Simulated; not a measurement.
## Molecular dynamics, with input and output: GeHF3 (part 1 of 3)

GeHF3, computed with RKS PBE0-D4/def2-SVP.

It belongs to a series of runs on one base structure; here: dynamics from the highest image of the converged band. Figures and captions count atoms from 1; the log counts them from 0 in places.

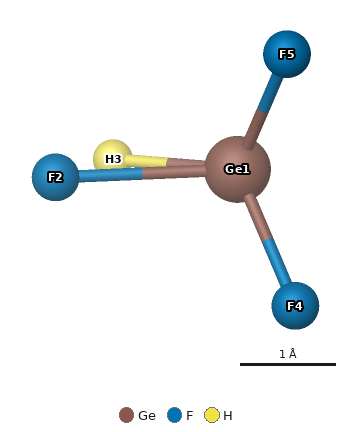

*The structure as given in the input (ball-and-stick view, seen at a tilt; atoms are numbered from 1 in the order of the input). Sticks mark near contacts.*

Bond lengths as drawn: F–Ge 1.72 to 1.93 Å and Ge–H 1.61 Å.

**The input**
```yaml
crystal:
  periodic: [false, false, false]
  atoms:
    - { symbol: Ge, position_ang: [0.257767, -0.002248, -0.311793] }
    - { symbol: F, position_ang: [0.891373, 0.013313, 1.515442] }
    - { symbol: H, position_ang: [1.692421, -0.010461, 0.426474] }
    - { symbol: F, position_ang: [-0.81971, 1.338376, -0.417844] }
    - { symbol: F, position_ang: [-0.828451, -1.33898, -0.36758] }
basis:
  gaussian: { orbitals: def2-SVP }
hamiltonian:
  xc: pbe0
  dispersion: d4
md:
  timestep: 0.5
  n_steps: 200
  ensemble: nve
  temperature: 300.0
  initial_velocities: maxwell_boltzmann
  seed: 11408
```

Launched with:
```bash
dft run input.yaml --threads 1 --pin off --max-ram 2048MiB --backend cpu --events-out ev --progress --plain --runs-dir out
```

**Log**
```
Engine: dft, aarch64-unknown-linux-gnu
Functional definition: PBE0
  parameter a = 0.25
  parameter kappa = 0.804
  parameter beta = 0.06672455060314922
  exchange = (1 - a)*pbe_x(kappa = kappa, mu = beta*pi^2/3) + a*exact_x
  correlation = pbe_c(beta = beta)
809 factors; integrals over basis functions are off by at most 3.4e-4 eV
mean field evaluation 1: about -64652.6072 eV, gradient 5.2e1 eV
mean field evaluation 2: about -64641.1625 eV, gradient 1.0e2 eV
mean field evaluation 4: about -64656.9677 eV, gradient 4.0e0 eV
mean field evaluation 8: about -64657.0060 eV, gradient 5.9e-2 eV
mean field evaluation 16: about -64657.0060 eV, gradient 1.9e-5 eV
mean field -64657.00597407 eV, -2376.1011434544 hartree, gradient 1.9e-5 eV, S^2 0.000000; 0 other end points of the search recorded, 0 dependent functions left out
the calculation of the forces begins
reference -64657.00599396 eV, -2376.1011441854 hartree; 30, 30 occupied and 49, 49 virtual orbitals, 809 factors
md step     0: t =     0.00 fs  T =   300.0 K  F+E_penalty+E_count = -64657.06416059 eV  E_kin = 0.116334 eV  conserved = -64656.94782660 eV  (27 SCF iters)
these checks for a lower state are left out or cut short: starts, cluster_reference, orbital_swaps, neighbouring_geometries, increment
809 factors; integrals over basis functions are off by at most 3.4e-4 eV
mean field -64657.00421031 eV, -2376.1010786373 hartree, gradient 1.9e-5 eV, S^2 0.000000; 0 other end points of the search recorded, 0 dependent functions left out
the calculation of the forces begins
reference -64657.00423020 eV, -2376.1010793683 hartree; 30, 30 occupied and 49, 49 virtual orbitals, 809 factors
md step     1: t =     0.50 fs  T =   295.5 K  F+E_penalty+E_count = -64657.06239893 eV  E_kin = 0.114571 eV  conserved = -64656.94782763 eV  (32 SCF iters)
[... from here on the SCF iterations and repeated set-up lines of each step are left out, up to the last step ...]
md step     2: t =     1.00 fs  T =   282.9 K  F+E_penalty+E_count = -64657.05749435 eV  E_kin = 0.109694 eV  conserved = -64656.94780082 eV  (31 SCF iters)
md step     3: t =     1.50 fs  T =   263.5 K  F+E_penalty+E_count = -64657.04994065 eV  E_kin = 0.102196 eV  conserved = -64656.94774465 eV  (31 SCF iters)
md step     4: t =     2.00 fs  T =   239.9 K  F+E_penalty+E_count = -64657.04068803 eV  E_kin = 0.093023 eV  conserved = -64656.94766463 eV  (32 SCF iters)
md step     5: t =     2.50 fs  T =   215.3 K  F+E_penalty+E_count = -64657.03104738 eV  E_kin = 0.083475 eV  conserved = -64656.94757260 eV  (32 SCF iters)
md step     6: t =     3.00 fs  T =   193.5 K  F+E_penalty+E_count = -64657.02250341 eV  E_kin = 0.075019 eV  conserved = -64656.94748450 eV  (25 SCF iters)
md step     7: t =     3.50 fs  T =   178.0 K  F+E_penalty+E_count = -64657.01646197 eV  E_kin = 0.069044 eV  conserved = -64656.94741783 eV  (25 SCF iters)
md step     8: t =     4.00 fs  T =   171.7 K  F+E_penalty+E_count = -64657.01397973 eV  E_kin = 0.066593 eV  conserved = -64656.94738688 eV  (25 SCF iters)
md step     9: t =     4.50 fs  T =   175.7 K  F+E_penalty+E_count = -64657.01554586 eV  E_kin = 0.068147 eV  conserved = -64656.94739843 eV  (25 SCF iters)
md step    10: t =     5.00 fs  T =   189.6 K  F+E_penalty+E_count = -64657.02097909 eV  E_kin = 0.073529 eV  conserved = -64656.94744964 eV  (26 SCF iters)
md step    11: t =     5.50 fs  T =   211.3 K  F+E_penalty+E_count = -64657.02947322 eV  E_kin = 0.081945 eV  conserved = -64656.94752857 eV  (32 SCF iters)
md step    12: t =     6.00 fs  T =   237.7 K  F+E_penalty+E_count = -64657.03978103 eV  E_kin = 0.092163 eV  conserved = -64656.94761773 eV  (32 SCF iters)
md step    13: t =     6.50 fs  T =   265.1 K  F+E_penalty+E_count = -64657.05048492 eV  E_kin = 0.102786 eV  conserved = -64656.94769880 eV  (32 SCF iters)
md step    14: t =     7.00 fs  T =   290.2 K  F+E_penalty+E_count = -64657.06028299 eV  E_kin = 0.112526 eV  conserved = -64656.94775686 eV  (32 SCF iters)
md step    15: t =     7.50 fs  T =   310.6 K  F+E_penalty+E_count = -64657.06822513 eV  E_kin = 0.120442 eV  conserved = -64656.94778288 eV  (31 SCF iters)
md step    16: t =     8.00 fs  T =   325.1 K  F+E_penalty+E_count = -64657.07385894 eV  E_kin = 0.126084 eV  conserved = -64656.94777456 eV  (31 SCF iters)
md step    17: t =     8.50 fs  T =   334.1 K  F+E_penalty+E_count = -64657.07727478 eV  E_kin = 0.129540 eV  conserved = -64656.94773486 eV  (31 SCF iters)
md step    18: t =     9.00 fs  T =   338.8 K  F+E_penalty+E_count = -64657.07906781 eV  E_kin = 0.131396 eV  conserved = -64656.94767186 eV  (27 SCF iters)
md step    19: t =     9.50 fs  T =   342.1 K  F+E_penalty+E_count = -64657.08023626 eV  E_kin = 0.132646 eV  conserved = -64656.94759045 eV  (31 SCF iters)
md step    20: t =    10.00 fs  T =   347.0 K  F+E_penalty+E_count = -64657.08206890 eV  E_kin = 0.134569 eV  conserved = -64656.94750036 eV  (30 SCF iters)
md step    21: t =    10.50 fs  T =   357.4 K  F+E_penalty+E_count = -64657.08601401 eV  E_kin = 0.138606 eV  conserved = -64656.94740774 eV  (31 SCF iters)
md step    22: t =    11.00 fs  T =   377.2 K  F+E_penalty+E_count = -64657.09357424 eV  E_kin = 0.146256 eV  conserved = -64656.94731831 eV  (31 SCF iters)
md step    23: t =    11.50 fs  T =   410.0 K  F+E_penalty+E_count = -64657.10621756 eV  E_kin = 0.158981 eV  conserved = -64656.94723623 eV  (31 SCF iters)
md step    24: t =    12.00 fs  T =   459.4 K  F+E_penalty+E_count = -64657.12531127 eV  E_kin = 0.178147 eV  conserved = -64656.94716415 eV  (31 SCF iters)
md step    25: t =    12.50 fs  T =   528.6 K  F+E_penalty+E_count = -64657.15207435 eV  E_kin = 0.204970 eV  conserved = -64656.94710432 eV  (31 SCF iters)
md step    26: t =    13.00 fs  T =   620.2 K  F+E_penalty+E_count = -64657.18754126 eV  E_kin = 0.240483 eV  conserved = -64656.94705860 eV  (31 SCF iters)
md step    27: t =    13.50 fs  T =   736.3 K  F+E_penalty+E_count = -64657.23253385 eV  E_kin = 0.285505 eV  conserved = -64656.94702864 eV  (31 SCF iters)
md step    28: t =    14.00 fs  T =   878.4 K  F+E_penalty+E_count = -64657.28763819 eV  E_kin = 0.340623 eV  conserved = -64656.94701540 eV  (31 SCF iters, 3 dispersion substeps)
md step    29: t =    14.50 fs  T =  1047.4 K  F+E_penalty+E_count = -64657.35318969 eV  E_kin = 0.406169 eV  conserved = -64656.94702022 eV  (31 SCF iters, 3 dispersion substeps)
md step    30: t =    15.00 fs  T =  1243.6 K  F+E_penalty+E_count = -64657.42926455 eV  E_kin = 0.482224 eV  conserved = -64656.94704032 eV  (31 SCF iters, 3 dispersion substeps)
md step    31: t =    15.50 fs  T =  1466.4 K  F+E_penalty+E_count = -64657.51570342 eV  E_kin = 0.568627 eV  conserved = -64656.94707621 eV  (31 SCF iters, 3 dispersion substeps)
md step    32: t =    16.00 fs  T =  1714.9 K  F+E_penalty+E_count = -64657.61214393 eV  E_kin = 0.665022 eV  conserved = -64656.94712161 eV  (30 SCF iters, 3 dispersion substeps)
md step    33: t =    16.50 fs  T =  1988.0 K  F+E_penalty+E_count = -64657.71809425 eV  E_kin = 0.770923 eV  conserved = -64656.94717109 eV  (29 SCF iters, 3 dispersion substeps)
md step    34: t =    17.00 fs  T =  2284.2 K  F+E_penalty+E_count = -64657.83300460 eV  E_kin = 0.885782 eV  conserved = -64656.94722258 eV  (30 SCF iters, 3 dispersion substeps)
md step    35: t =    17.50 fs  T =  2602.0 K  F+E_penalty+E_count = -64657.95629477 eV  E_kin = 1.009014 eV  conserved = -64656.94728120 eV  (29 SCF iters, 3 dispersion substeps)
md step    36: t =    18.00 fs  T =  2939.6 K  F+E_penalty+E_count = -64658.08727421 eV  E_kin = 1.139910 eV  conserved = -64656.94736385 eV  (27 SCF iters, 3 dispersion substeps)
md step    37: t =    18.50 fs  T =  3294.1 K  F+E_penalty+E_count = -64658.22490105 eV  E_kin = 1.277402 eV  conserved = -64656.94749951 eV  (30 SCF iters, 3 dispersion substeps)
md step    38: t =    19.00 fs  T =  3661.0 K  F+E_penalty+E_count = -64658.36739512 eV  E_kin = 1.419676 eV  conserved = -64656.94771938 eV  (30 SCF iters, 3 dispersion substeps)
md step    39: t =    19.50 fs  T =  4032.7 K  F+E_penalty+E_count = -64658.51183340 eV  E_kin = 1.563790 eV  conserved = -64656.94804359 eV  (29 SCF iters, 3 dispersion substeps)
md step    40: t =    20.00 fs  T =  4398.0 K  F+E_penalty+E_count = -64658.65392765 eV  E_kin = 1.705466 eV  conserved = -64656.94846128 eV  (29 SCF iters, 3 dispersion substeps)
md step    41: t =    20.50 fs  T =  4743.2 K  F+E_penalty+E_count = -64658.78822500 eV  E_kin = 1.839300 eV  conserved = -64656.94892505 eV  (28 SCF iters, 3 dispersion substeps)
md step    42: t =    21.00 fs  T =  5052.9 K  F+E_penalty+E_count = -64658.90878229 eV  E_kin = 1.959414 eV  conserved = -64656.94936828 eV  (29 SCF iters, 3 dispersion substeps)
md step    43: t =    21.50 fs  T =  5313.3 K  F+E_penalty+E_count = -64659.01010697 eV  E_kin = 2.060386 eV  conserved = -64656.94972054 eV  (29 SCF iters, 3 dispersion substeps)
md step    44: t =    22.00 fs  T =  5513.8 K  F+E_penalty+E_count = -64659.08808646 eV  E_kin = 2.138150 eV  conserved = -64656.94993604 eV  (29 SCF iters, 3 dispersion substeps)
md step    45: t =    22.50 fs  T =  5649.0 K  F+E_penalty+E_count = -64659.14058810 eV  E_kin = 2.190586 eV  conserved = -64656.95000209 eV  (29 SCF iters, 3 dispersion substeps)
md step    46: t =    23.00 fs  T =  5718.8 K  F+E_penalty+E_count = -64659.16759075 eV  E_kin = 2.217655 eV  conserved = -64656.94993574 eV  (29 SCF iters, 3 dispersion substeps)
md step    47: t =    23.50 fs  T =  5727.8 K  F+E_penalty+E_count = -64659.17089332 eV  E_kin = 2.221120 eV  conserved = -64656.94977328 eV  (29 SCF iters, 3 dispersion substeps)
md step    48: t =    24.00 fs  T =  5683.7 K  F+E_penalty+E_count = -64659.15357807 eV  E_kin = 2.204023 eV  conserved = -64656.94955494 eV  (29 SCF iters, 3 dispersion substeps)
md step    49: t =    24.50 fs  T =  5596.2 K  F+E_penalty+E_count = -64659.11942099 eV  E_kin = 2.170104 eV  conserved = -64656.94931745 eV  (28 SCF iters, 3 dispersion substeps)
md step    50: t =    25.00 fs  T =  5475.5 K  F+E_penalty+E_count = -64659.07237045 eV  E_kin = 2.123283 eV  conserved = -64656.94908703 eV  (29 SCF iters, 3 dispersion substeps)
md step    51: t =    25.50 fs  T =  5331.1 K  F+E_penalty+E_count = -64659.01616691 eV  E_kin = 2.067284 eV  conserved = -64656.94888273 eV  (28 SCF iters, 3 dispersion substeps)
md step    52: t =    26.00 fs  T =  5171.4 K  F+E_penalty+E_count = -64658.95409617 eV  E_kin = 2.005382 eV  conserved = -64656.94871387 eV  (28 SCF iters, 3 dispersion substeps)
md step    53: t =    26.50 fs  T =  5003.6 K  F+E_penalty+E_count = -64658.88886673 eV  E_kin = 1.940286 eV  conserved = -64656.94858028 eV  (29 SCF iters, 3 dispersion substeps)
md step    54: t =    27.00 fs  T =  4832.9 K  F+E_penalty+E_count = -64658.82258971 eV  E_kin = 1.874109 eV  conserved = -64656.94848066 eV  (29 SCF iters, 3 dispersion substeps)
md step    55: t =    27.50 fs  T =  4663.5 K  F+E_penalty+E_count = -64658.75681640 eV  E_kin = 1.808406 eV  conserved = -64656.94841054 eV  (26 SCF iters, 3 dispersion substeps)
md step    56: t =    28.00 fs  T =  4498.0 K  F+E_penalty+E_count = -64658.69261845 eV  E_kin = 1.744252 eV  conserved = -64656.94836617 eV  (29 SCF iters, 3 dispersion substeps)
md step    57: t =    28.50 fs  T =  4338.3 K  F+E_penalty+E_count = -64658.63066788 eV  E_kin = 1.682325 eV  conserved = -64656.94834322 eV  (29 SCF iters, 3 dispersion substeps)
md step    58: t =    29.00 fs  T =  4185.3 K  F+E_penalty+E_count = -64658.57130682 eV  E_kin = 1.622967 eV  conserved = -64656.94833934 eV  (29 SCF iters, 3 dispersion substeps)
md step    59: t =    29.50 fs  T =  4039.0 K  F+E_penalty+E_count = -64658.51458942 eV  E_kin = 1.566236 eV  conserved = -64656.94835339 eV  (29 SCF iters, 3 dispersion substeps)
md step    60: t =    30.00 fs  T =  3898.9 K  F+E_penalty+E_count = -64658.46029629 eV  E_kin = 1.511910 eV  conserved = -64656.94838648 eV  (28 SCF iters, 3 dispersion substeps)
md step    61: t =    30.50 fs  T =  3763.6 K  F+E_penalty+E_count = -64658.40790945 eV  E_kin = 1.459467 eV  conserved = -64656.94844239 eV  (29 SCF iters, 3 dispersion substeps)
md step    62: t =    31.00 fs  T =  3631.0 K  F+E_penalty+E_count = -64658.35654656 eV  E_kin = 1.408021 eV  conserved = -64656.94852576 eV  (28 SCF iters, 3 dispersion substeps)
md step    63: t =    31.50 fs  T =  3497.4 K  F+E_penalty+E_count = -64658.30487676 eV  E_kin = 1.356235 eV  conserved = -64656.94864208 eV  (28 SCF iters, 3 dispersion substeps)
md step    64: t =    32.00 fs  T =  3358.2 K  F+E_penalty+E_count = -64658.25104037 eV  E_kin = 1.302245 eV  conserved = -64656.94879582 eV  (29 SCF iters, 3 dispersion substeps)
md step    65: t =    32.50 fs  T =  3207.0 K  F+E_penalty+E_count = -64658.19260519 eV  E_kin = 1.243619 eV  conserved = -64656.94898667 eV  (28 SCF iters, 3 dispersion substeps)
md step    66: t =    33.00 fs  T =  3036.2 K  F+E_penalty+E_count = -64658.12660216 eV  E_kin = 1.177396 eV  conserved = -64656.94920638 eV  (29 SCF iters, 3 dispersion substeps)
md step    67: t =    33.50 fs  T =  2837.4 K  F+E_penalty+E_count = -64658.04970006 eV  E_kin = 1.100272 eV  conserved = -64656.94942847 eV  (29 SCF iters, 3 dispersion substeps)
md step    68: t =    34.00 fs  T =  2602.1 K  F+E_penalty+E_count = -64657.95863111 eV  E_kin = 1.009027 eV  conserved = -64656.94960442 eV  (29 SCF iters, 3 dispersion substeps)
md step    69: t =    34.50 fs  T =  2324.2 K  F+E_penalty+E_count = -64657.85096002 eV  E_kin = 0.901297 eV  conserved = -64656.94966285 eV  (29 SCF iters, 3 dispersion substeps)
md step    70: t =    35.00 fs  T =  2003.0 K  F+E_penalty+E_count = -64657.72622238 eV  E_kin = 0.776712 eV  conserved = -64656.94951087 eV  (29 SCF iters, 3 dispersion substeps)
md step    71: t =    35.50 fs  T =  1645.9 K  F+E_penalty+E_count = -64657.58731815 eV  E_kin = 0.638254 eV  conserved = -64656.94906454 eV  (28 SCF iters, 3 dispersion substeps)
md step    72: t =    36.00 fs  T =  1272.4 K  F+E_penalty+E_count = -64657.44172195 eV  E_kin = 0.493422 eV  conserved = -64656.94829970 eV  (28 SCF iters, 3 dispersion substeps)
md step    73: t =    36.50 fs  T =   914.0 K  F+E_penalty+E_count = -64657.30174864 eV  E_kin = 0.354442 eV  conserved = -64656.94730643 eV  (29 SCF iters, 3 dispersion substeps)
md step    74: t =    37.00 fs  T =   610.5 K  F+E_penalty+E_count = -64657.18306673 eV  E_kin = 0.236758 eV  conserved = -64656.94630866 eV  (27 SCF iters, 3 dispersion substeps)
md step    75: t =    37.50 fs  T =   401.3 K  F+E_penalty+E_count = -64657.10122448 eV  E_kin = 0.155619 eV  conserved = -64656.94560593 eV  (29 SCF iters, 3 dispersion substeps)
md step    76: t =    38.00 fs  T =   313.8 K  F+E_penalty+E_count = -64657.06711545 eV  E_kin = 0.121680 eV  conserved = -64656.94543520 eV  (30 SCF iters, 3 dispersion substeps)
md step    77: t =    38.50 fs  T =   354.8 K  F+E_penalty+E_count = -64657.08340494 eV  E_kin = 0.137566 eV  conserved = -64656.94583917 eV  (30 SCF iters, 3 dispersion substeps)
md step    78: t =    39.00 fs  T =   508.5 K  F+E_penalty+E_count = -64657.14382463 eV  E_kin = 0.197179 eV  conserved = -64656.94664582 eV  (30 SCF iters, 3 dispersion substeps)
md step    79: t =    39.50 fs  T =   742.9 K  F+E_penalty+E_count = -64657.23567214 eV  E_kin = 0.288099 eV  conserved = -64656.94757268 eV  (31 SCF iters, 3 dispersion substeps)
md step    80: t =    40.00 fs  T =  1020.4 K  F+E_penalty+E_count = -64657.34404421 eV  E_kin = 0.395676 eV  conserved = -64656.94836860 eV  (30 SCF iters, 3 dispersion substeps)
md step    81: t =    40.50 fs  T =  1307.0 K  F+E_penalty+E_count = -64657.45571727 eV  E_kin = 0.506816 eV  conserved = -64656.94890122 eV  (31 SCF iters, 3 dispersion substeps)
md step    82: t =    41.00 fs  T =  1578.7 K  F+E_penalty+E_count = -64657.56134646 eV  E_kin = 0.612190 eV  conserved = -64656.94915602 eV  (30 SCF iters, 3 dispersion substeps)
md step    83: t =    41.50 fs  T =  1822.4 K  F+E_penalty+E_count = -64657.65587586 eV  E_kin = 0.706685 eV  conserved = -64656.94919133 eV  (30 SCF iters, 3 dispersion substeps)
md step    84: t =    42.00 fs  T =  2033.9 K  F+E_penalty+E_count = -64657.73778725 eV  E_kin = 0.788701 eV  conserved = -64656.94908640 eV  (29 SCF iters, 3 dispersion substeps)
md step    85: t =    42.50 fs  T =  2215.3 K  F+E_penalty+E_count = -64657.80794316 eV  E_kin = 0.859031 eV  conserved = -64656.94891264 eV  (29 SCF iters, 3 dispersion substeps)
md step    86: t =    43.00 fs  T =  2371.9 K  F+E_penalty+E_count = -64657.86850703 eV  E_kin = 0.919789 eV  conserved = -64656.94871756 eV  (29 SCF iters, 3 dispersion substeps)
md step    87: t =    43.50 fs  T =  2510.8 K  F+E_penalty+E_count = -64657.92215697 eV  E_kin = 0.973626 eV  conserved = -64656.94853048 eV  (29 SCF iters, 3 dispersion substeps)
md step    88: t =    44.00 fs  T =  2638.7 K  F+E_penalty+E_count = -64657.97159211 eV  E_kin = 1.023226 eV  conserved = -64656.94836576 eV  (29 SCF iters, 3 dispersion substeps)
md step    89: t =    44.50 fs  T =  2762.0 K  F+E_penalty+E_count = -64658.01927182 eV  E_kin = 1.071043 eV  conserved = -64656.94822859 eV  (29 SCF iters, 3 dispersion substeps)
md step    90: t =    45.00 fs  T =  2886.1 K  F+E_penalty+E_count = -64658.06729971 eV  E_kin = 1.119181 eV  conserved = -64656.94811919 eV  (29 SCF iters, 3 dispersion substeps)
md step    91: t =    45.50 fs  T =  3015.5 K  F+E_penalty+E_count = -64658.11738724 eV  E_kin = 1.169351 eV  conserved = -64656.94803624 eV  (30 SCF iters, 3 dispersion substeps)
md step    92: t =    46.00 fs  T =  3153.5 K  F+E_penalty+E_count = -64658.17085446 eV  E_kin = 1.222876 eV  conserved = -64656.94797838 eV  (30 SCF iters, 3 dispersion substeps)
md step    93: t =    46.50 fs  T =  3302.6 K  F+E_penalty+E_count = -64658.22864332 eV  E_kin = 1.280698 eV  conserved = -64656.94794487 eV  (26 SCF iters, 3 dispersion substeps)
md step    94: t =    47.00 fs  T =  3464.3 K  F+E_penalty+E_count = -64658.29132455 eV  E_kin = 1.343388 eV  conserved = -64656.94793636 eV  (29 SCF iters, 3 dispersion substeps)
md step    95: t =    47.50 fs  T =  3639.0 K  F+E_penalty+E_count = -64658.35908549 eV  E_kin = 1.411131 eV  conserved = -64656.94795404 eV  (29 SCF iters, 3 dispersion substeps)
md step    96: t =    48.00 fs  T =  3826.1 K  F+E_penalty+E_count = -64658.43170041 eV  E_kin = 1.483699 eV  conserved = -64656.94800175 eV  (29 SCF iters, 3 dispersion substeps)
md step    97: t =    48.50 fs  T =  4023.9 K  F+E_penalty+E_count = -64658.50847880 eV  E_kin = 1.560397 eV  conserved = -64656.94808197 eV  (30 SCF iters, 3 dispersion substeps)
md step    98: t =    49.00 fs  T =  4229.2 K  F+E_penalty+E_count = -64658.58821265 eV  E_kin = 1.640017 eV  conserved = -64656.94819595 eV  (30 SCF iters, 3 dispersion substeps)
md step    99: t =    49.50 fs  T =  4437.6 K  F+E_penalty+E_count = -64658.66913790 eV  E_kin = 1.720793 eV  conserved = -64656.94834447 eV  (29 SCF iters, 3 dispersion substeps)
md step   100: t =    50.00 fs  T =  4642.8 K  F+E_penalty+E_count = -64658.74892544 eV  E_kin = 1.800402 eV  conserved = -64656.94852311 eV  (29 SCF iters, 3 dispersion substeps)
md step   101: t =    50.50 fs  T =  4837.8 K  F+E_penalty+E_count = -64658.82473673 eV  E_kin = 1.876015 eV  conserved = -64656.94872128 eV  (30 SCF iters, 3 dispersion substeps)
md step   102: t =    51.00 fs  T =  5014.3 K  F+E_penalty+E_count = -64658.89336625 eV  E_kin = 1.944444 eV  conserved = -64656.94892218 eV  (29 SCF iters, 3 dispersion substeps)
md step   103: t =    51.50 fs  T =  5163.7 K  F+E_penalty+E_count = -64658.95147800 eV  E_kin = 2.002375 eV  conserved = -64656.94910284 eV  (29 SCF iters, 3 dispersion substeps)
md step   104: t =    52.00 fs  T =  5278.0 K  F+E_penalty+E_count = -64658.99593345 eV  E_kin = 2.046697 eV  conserved = -64656.94923691 eV  (29 SCF iters, 3 dispersion substeps)
md step   105: t =    52.50 fs  T =  5350.6 K  F+E_penalty+E_count = -64659.02417069 eV  E_kin = 2.074870 eV  conserved = -64656.94930074 eV  (29 SCF iters, 3 dispersion substeps)
```

Run time: the PBE0-D4/def2-SVP dynamics run behind this (5 atoms in its input) took 10 min on one thread of Arm Neoverse V1, with a peak memory of 0.15 GiB. The host was shared with other jobs. The program was a development build.
